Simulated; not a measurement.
## Electronic structure of FGaH6Si in real space

Input

```
crystal:
  periodic: [false, false, false]
  atoms:
    - {symbol: Ga, position_ang: [-1.360272, 0.263464, -0.189746]}
    - {symbol: Si, position_ang: [1.118544, -0.544375, 0.067520]}
    - {symbol: H, position_ang: [-1.654935, 0.395371, -1.708879]}
    - {symbol: H, position_ang: [-2.168804, -0.337118, 0.992496]}
    - {symbol: H, position_ang: [0.237194, 1.092838, 0.340029]}
    - {symbol: F, position_ang: [-0.535040, 1.980199, 0.432447]}
    - {symbol: H, position_ang: [2.175897, -0.200123, -0.917368]}
    - {symbol: H, position_ang: [1.716614, -0.840010, 1.394956]}
    - {symbol: H, position_ang: [0.470701, -1.810447, -0.411555]}
basis:
  gaussian: {orbitals: def2-TZVPP}
hamiltonian: {xc: pbe0, dispersion: d4}
output: {orbitals: {seedname: orbitals}}
```

Command:

```sh
dft run in.yaml --threads 4 --pin off --events-out ev --progress --plain --max-ram 9574MiB
```

A transition-state structure; geometry: PBE0-D4/def2-TZVP.

These are results of RKS PBE0-D4/def2-TZVPP, not measurements.

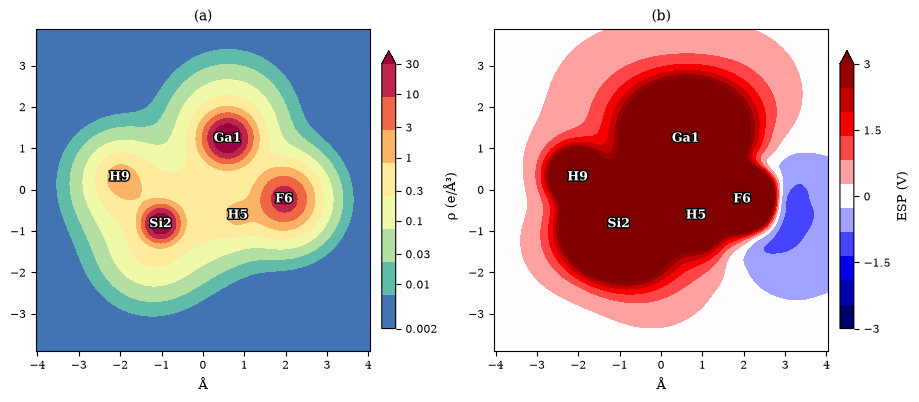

Figure 1. (a) total electron density; (b) electrostatic potential on the plane of atoms Si2, Ga1 and H5.

Question: Describe what can be read from this map.

Answer: Atoms in the plane: Ga, Si, H and F. F6···H5 (1.18 Å): the density falls to about 1.2 e/Å³ on the way. Ga–F (2.00 Å): the density is about 0.48 e/Å³ at the midpoint. Ga–Si (2.62 Å): ρ is about 0.36 e/Å³ halfway. Si–H (1.50 Å): ρ at the midpoint is about 0.77 e/Å³. In this plane, outside the dense part of the molecule, the potential is most negative (−1.1 V) near F6.

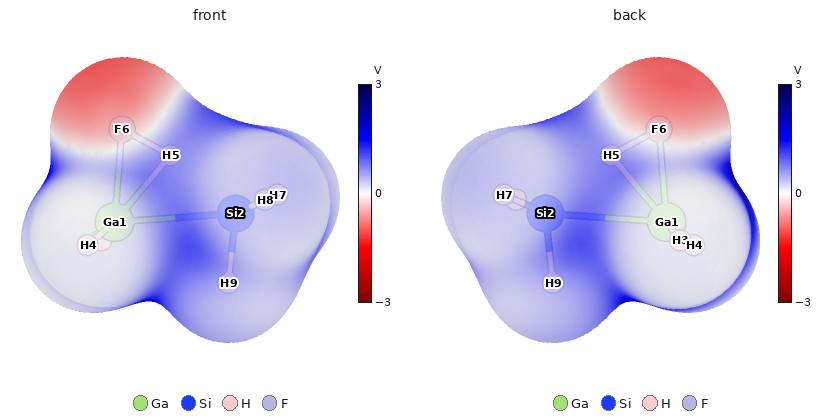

Figure 2. The molecular electrostatic potential painted on the density surface at 0.002 e/bohr³, seen from the front and from behind; the colour scale runs from red (negative) to blue (positive).

Question: Where is the surface potential most negative and most positive?

Answer: The most negative region (about −1.0 V) lies over F6, the most positive (about +2.1 V) over Ga1.

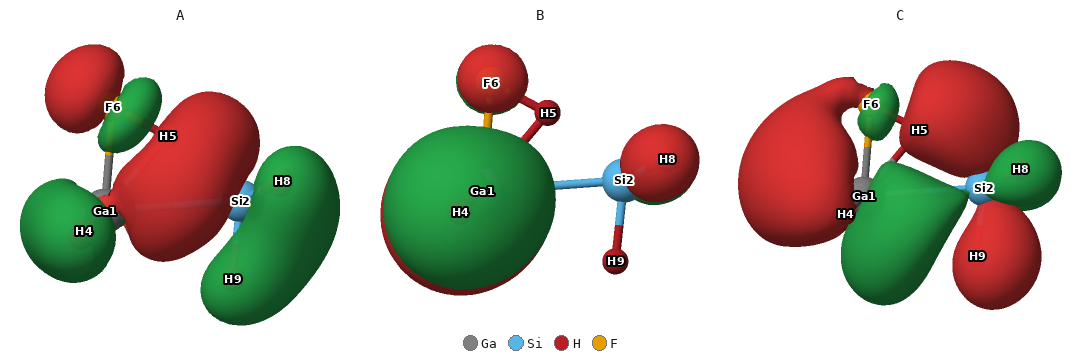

Figure 3. Three frontier orbitals at ±0.06 Å⁻³ᐟ² (green and red are the two phases), in no order.

Question: Which picture is the HOMO−1, the HOMO and the LUMO?

Answer: B is the HOMO−1 (−9.10 eV). By Hirshfeld shares it lies mainly on Ga1 (about 35 %), H3 (about 25 %) and H4 (about 25 %). A is the HOMO (−7.81 eV). It lies mainly on Si2 (about 35 %), F6 (about 20 %), Ga1 (about 15 %) and H5 (about 10 %). C is the LUMO (−1.36 eV). Its weight (Hirshfeld) is mainly on Ga1 (about 45 %), Si2 (about 20 %), H5 (about 10 %) and H9 (about 5 %).

Question: What is the HOMO–LUMO gap?

Answer: 6.45 eV between the orbital energies.

Time and hardware: the PBE0-D4/def2-TZVPP run behind this (9 atoms in its input) needed 2.1 s of wall time on 4 threads of Arm Neoverse V1. The host was shared with other jobs. The program was a development build.
